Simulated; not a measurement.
# C2H5CuN2 (Cu(CNMe)(NH2)): what the fields show

```xyz
10

Cu    0.0054    0.0968   -1.6861
C     0.0017    0.0721    0.0922
N    -0.0006    0.0219    1.2707
C    -0.0070   -0.0166    2.6749
H    -0.7406   -0.7552    3.0350
H    -0.2697    0.9711    3.0870
H     0.9884   -0.3003    3.0507
N     0.0096    0.1576   -3.4832
H     0.8248   -0.1357   -4.0191
H    -0.8119   -0.1117   -4.0222
```

Geometry: r2SCAN-D4/def2-SVP.

Theory: RKS PBE0-D4/def2-TZVP.

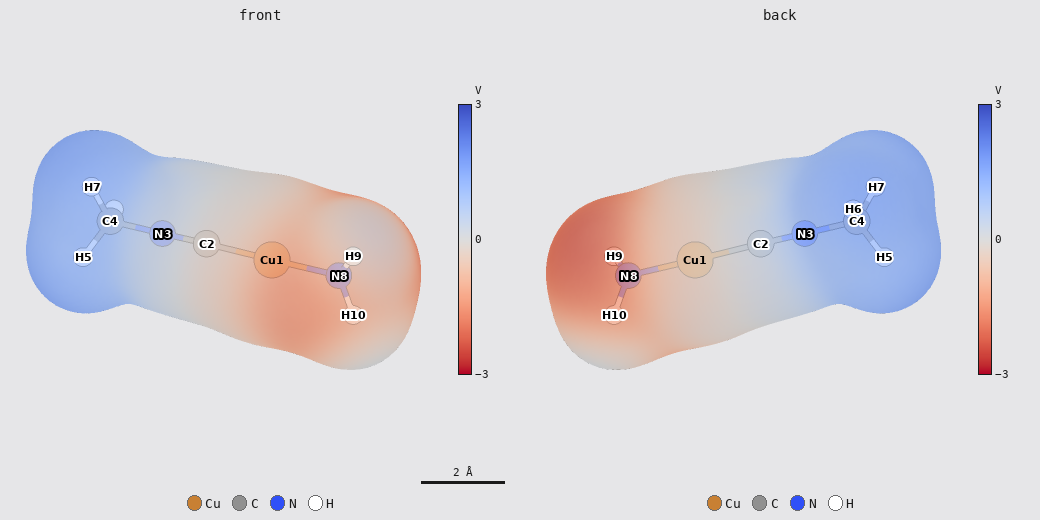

Figure 1. The molecular electrostatic potential painted on the density surface at 0.001 e/bohr³, seen from the front and from behind; red is negative and blue positive.

**Which sites attract a positive test charge, and which a negative one?**

A positive charge is drawn to the negative regions and a negative charge to the positive ones. The most negative region (about −2.2 V) lies over N8, the most positive (about +1.5 V) over H5, H6 and H7. N8 is a likely acceptor of a hydrogen bond.

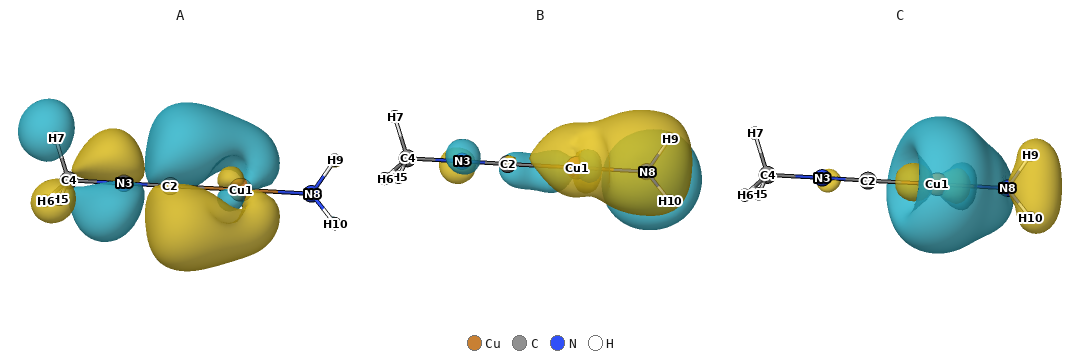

Figure 2. Three frontier orbitals at ±0.08 Å⁻³ᐟ² (yellow and cyan are the two phases), in no order.

**Order the three orbitals by energy and name them.**

C is the HOMO−1 (−6.65 eV). Its weight (Hirshfeld) is mainly on Cu1 (about 75 %) and N8 (about 15 %). B is the HOMO (−4.98 eV). By Hirshfeld shares it lies mainly on N8 (about 65 %) and Cu1 (about 20 %). A is the LUMO (−0.78 eV). By Hirshfeld shares it lies mainly on C2 (about 40 %), Cu1 (about 25 %) and N3 (about 25 %).

**What is the HOMO–LUMO gap?**

4.20 eV between the orbital energies.

Timing: the PBE0-D4/def2-TZVP single point behind this (10 atoms in its input) took 3.7 s on 4 threads of AMD EPYC 7R43. Launch command: `dft run in.yaml --threads 4 --pin off --events-out ev --progress --plain --max-ram 3916MiB`. The host was shared, so the time is rough. The program was a development build.
